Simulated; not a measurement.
## Electronic structure of ThP in real space

Input file:

```
crystal:
  lattice:
    - [0.0, 2.8691943333, 2.8691943333]
    - [2.8691943333, 0.0, 2.8691943333]
    - [2.8691943333, 2.8691943333, 0.0]
  atoms:
    - { symbol: Th, position: [0.5, 0.5, 0.5] }
    - { symbol: P, position: [0.0, 0.0, 0.0] }
basis:
  ecutwfc: 420
kpoints:
  mp_grid: { grid: [14, 14, 14] }
hamiltonian:
  xc: pbe
scf:
  occupations: { method: gaussian, width: 0.15 }
output:
  forces: true
  stress: true
  eigenvalues: true
  write_density: true
  write_potential: true
  elf: true
  volumetric_format: npy
```

Command:

```sh
dft run input.yaml --threads 2 --pin off --max-ram 5120MiB --backend cpu --events-out ev --progress --plain --runs-dir out
```

Below, planes, directions and counts refer to the conventional cell (a = 5.74 Å, b = 5.74 Å, c = 5.74 Å, α = 90.00°, β = 90.00°, γ = 90.00°).

Space group Fm-3m; a generated structure, not necessarily the stable one; built by placing these elements on a known structure type; computed pressure about 8 GPa in this cell; computed without spin polarisation.

Computed with an electronic-structure code, DFT PBE, scalar-relativistic, plane waves, PAW.

Core electrons are frozen (PAW), and the valence fields are smoothed inside the atomic spheres.

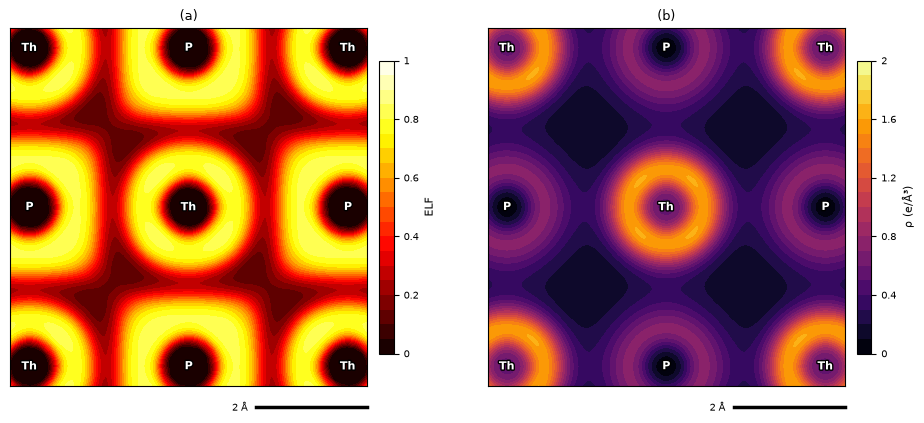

Figure 1. (a) electron localisation function; (b) valence pseudo-density on the (010) plane of the conventional cell.

> What do the fields say about this system?

The plane passes through Th and P nuclei.
Th–P (2.87 Å): the density is about 0.33 e/Å³ at the midpoint; the ELF peaks at about 0.80 in the valence shell of P, 0.9 Å from its nucleus, and drops to about 0.25 between the two atoms.
Between the atoms the lowest density in this plane is 0.1 e/Å³.
The features right at Th lie inside the PAW spheres, where the map follows smoothed inner orbitals and isn't to be read closely.

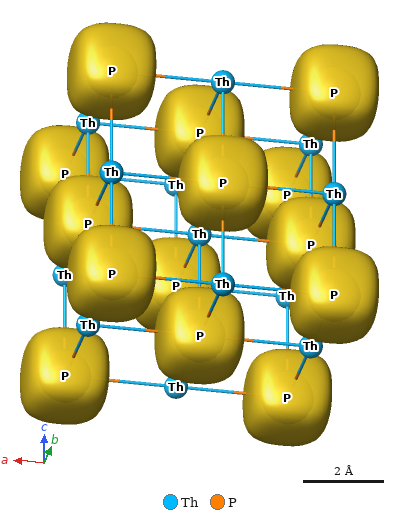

Figure 2. Isosurface of the electron localisation function at 0.7 (yellow), seen at an oblique angle. Only the valence region is drawn (cores and ρ < 0.01 e/Å³ removed). Sticks mark near contacts.

> What do the ELF domains correspond to?

At this value the surface marks out four regions wrapped around P (the valence shell of each), counted in one cell of 8 atoms. Any copies at cell faces, edges or corners count once.

> Does the calculation give a band gap?

It is gapless in this calculation (a metal or semimetal).

Time and hardware: the PBE single point behind this (2 atoms in its input) took 1.8 s on 2 threads of AMD EPYC 9R14 (Zen 4), with a peak memory of 0.43 GiB. The host was shared, so the time is rough. The program was a development build.
